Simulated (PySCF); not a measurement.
CH₃NSi···NH₃ (SMILES N#C[SiH3].N)

```xyz
10

Si   -0.3534    0.4146    0.2800
C    -0.2986   -0.2155   -1.4742
N    -0.2730   -0.5968   -2.5683
H    -1.1829    1.6415    0.3512
H     1.0656    0.7808    0.5746
H    -0.7675   -0.6726    1.1999
N    -3.0764   -0.3507   -0.5045
H    -3.3969   -1.2250   -0.0982
H    -3.8021    0.3431   -0.3460
H    -2.9992   -0.4929   -1.5082
```

Geometry: PBE0-D3(BJ)/def2-SVPD.

Computed with wB97M-D3(BJ)/def2-TZVPD, SCF density, gas phase (PySCF 2.14.0).

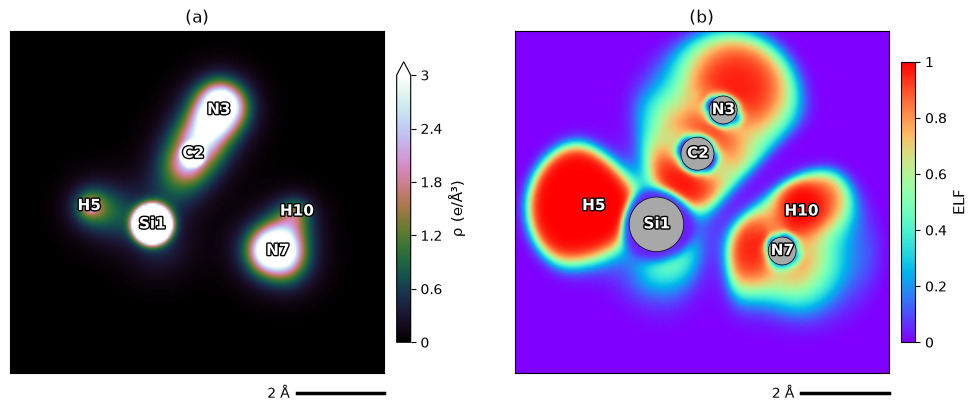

Figure 1. (a) electron density; (b) electron localisation function on the plane of atoms C2, Si1 and H5. Grey discs cover the atomic cores in the ELF map.

What does the map show?

Answer. Atoms in the plane: Si, C, N and H.
Si1···N7 (2.94 Å): the density falls to about 0.1 e/Å³ on the way; the ELF is about 0.10 at the midpoint.
C–N (1.16 Å): ρ at the midpoint is about 3.7 e/Å³; the ELF peaks at about 0.90 between the atoms: a multiple bond.
C–Si (1.86 Å): ρ at the midpoint is about 0.91 e/Å³; the ELF peaks at about 0.95 between the atoms, as expected for localised, covalent bonding.
N–H (1.02 Å): ρ is about 2.9 e/Å³ halfway; the ELF climbs to about 1 towards the hydrogen, as it does in any bond to H: a covalent bond by its length.
Si–H (1.49 Å): ρ at the midpoint is about 0.8 e/Å³; the ELF climbs to about 1 towards the hydrogen.
The ELF also peaks beside N3, away from the bonds: lone-pair regions.

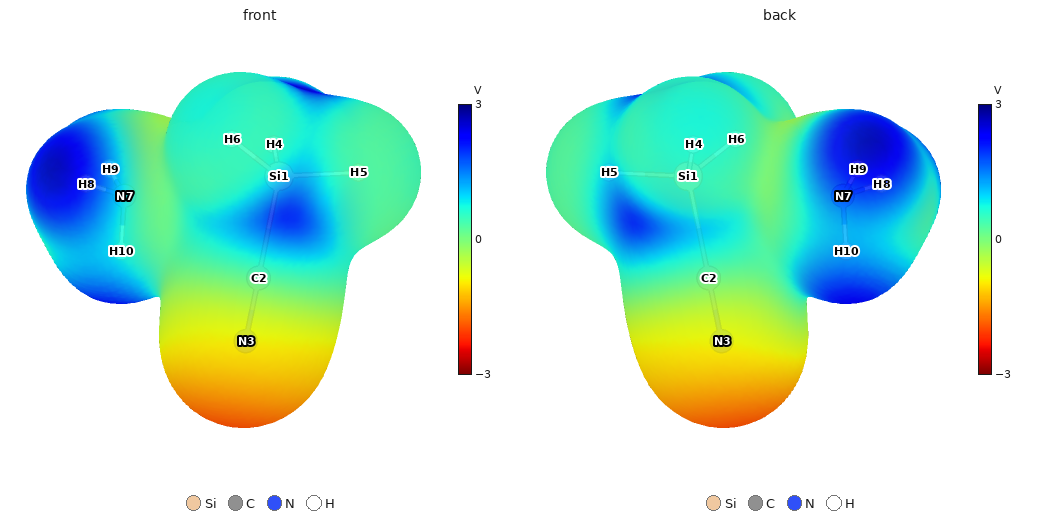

Figure 2. The electrostatic potential painted on the density surface at 0.004 e/bohr³, seen from the front and from behind; the colour scale runs from red (negative) to blue (positive).

Where is the surface potential most negative and most positive?

Answer. The most negative region (about −1.9 V) lies over N3, the most positive (about +2.6 V) over Si1, H8 and H9. N3 is a likely acceptor of a hydrogen bond.

How polar is the complex by this calculation?

Answer. Its dipole moment is 3.79 D.

Timing: the PySCF run behind this (10 atoms in its input) needed 42 s of wall time on one thread of Arm Neoverse V2, with a peak memory of 0.65 GiB. The host was shared with other jobs.
